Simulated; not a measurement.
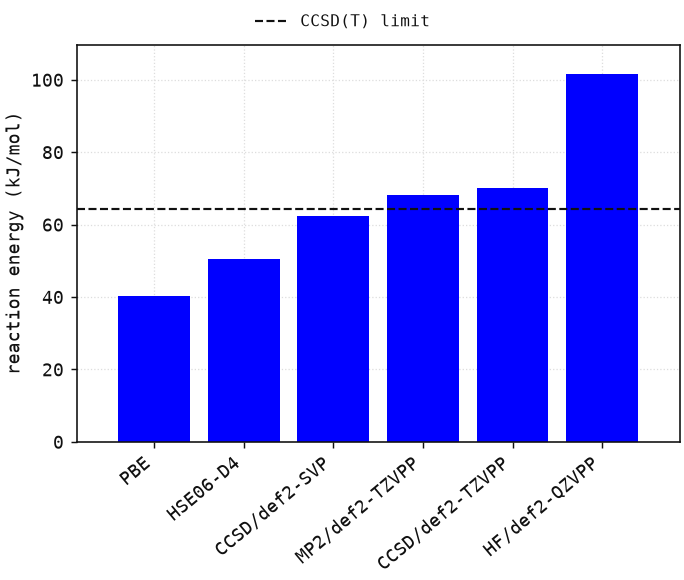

Electronic reaction energy of B₂SiNH₅O (BB1N[SiH2]O1) → B₂SiNH₅O (O[SiH]1BNB1) (SMILES in brackets) at several levels (functionals in def2-TZVPP unless a basis is named), isolated molecules at PBE0-D4 triple-zeta geometries, minima by their frequencies, no zero-point or thermal terms. The line is frozen-core CCSD(T) at the basis limit (MP2 extrapolated from triple and quadruple zeta, plus CCSD(T) less MP2 in a smaller set). No dispersion term is added to PBE. The distance of CCSD/def2-SVP, MP2/def2-TZVPP and CCSD/def2-TZVPP to the limit includes basis error.

> What do zero-point energy and temperature add?

Zero-point change 7.5 kJ/mol; at 298.15 K and 1 bar the CCSD(T) limit plus thermal terms gives an enthalpy of reaction of 72.4 and a free energy of 68.7 kJ/mol (harmonic PBE0-D4 modes, ideal gas).

> Give the values.

| level | kJ/mol | less CCSD(T) limit |
| --- | --- | --- |
| PBE | 40.1 | −24.1 |
| HSE06-D4 | 50.5 | −13.8 |
| CCSD/def2-SVP | 62.3 | −1.9 |
| MP2/def2-TZVPP | 68.2 | 3.9 |
| CCSD/def2-TZVPP | 70.1 | 5.9 |
| HF/def2-QZVPP | 101.5 | 37.3 |
| CCSD(T) limit | 64.2 | 0.0 |
